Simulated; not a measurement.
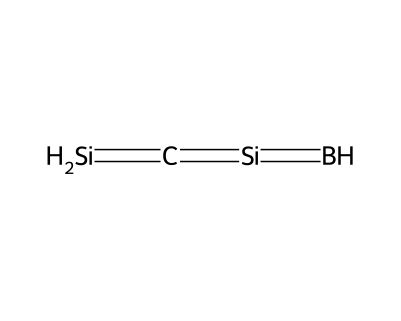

Computed geometry: PBE0-D4/def2-TZVP optimisation. No frequency run is at hand to confirm it as a minimum. Level of theory: RKS PBE0-D4/def2-TZVPP.

Give the dispersion correction at this level.

−15.4 kJ/mol.

Estimate the HOMO energy (Kohn–Sham orbital).

−5.79 eV.

Estimate the HOMO–LUMO gap.

2.30 eV.

Run time: the PBE0-D4/def2-TZVPP run behind this (7 atoms in its input) took 4.7 s of wall time on 2 threads of Arm Neoverse N1. The host was shared with other jobs. The program was a development build.
